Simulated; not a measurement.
```xyz
9

Al   -0.7084    0.0329   -0.7198
C     0.3898   -0.4530    0.8884
Cl   -0.5836   -1.3224   -2.3063
Cl   -2.5280    0.9663   -0.2870
H     0.9321    0.8394   -0.0527
Br    1.0004    1.9068   -1.1975
H     0.4104    0.2212    1.7473
H     1.3696   -0.9143    0.7475
H    -0.2823   -1.2770    1.1800
```

A transition-state structure; geometry: PBE0-D4/def2-TZVP.

Level of theory: RKS PBE0-D4/def2-TZVPP.

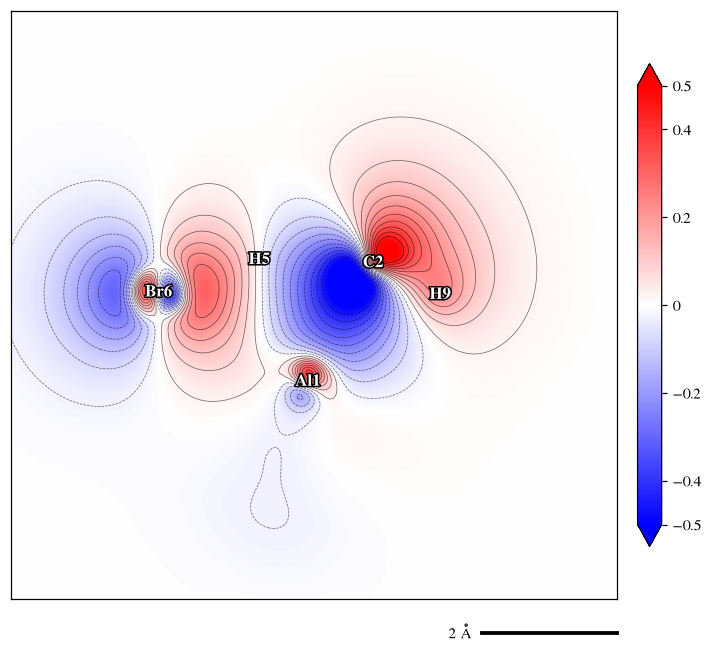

CH4AlBrCl2. The HOMO on the plane of atoms C2, Al1 and Br6 (values in Å⁻³ᐟ²; the overall sign is arbitrary).

### Where does this orbital lie, and at what energy?

By Hirshfeld shares it lies mainly on C2 (about 30 %), Br6 (about 20 %), Cl3 (about 15 %), Cl4 (about 15 %) and Al1 (about 10 %). Its energy is −8.74 eV.

Timing: the PBE0-D4/def2-TZVPP run behind this (9 atoms in its input) needed 2.8 s on 8 threads of Arm Neoverse V1. The host was shared, so the time is rough. The program was a development build.
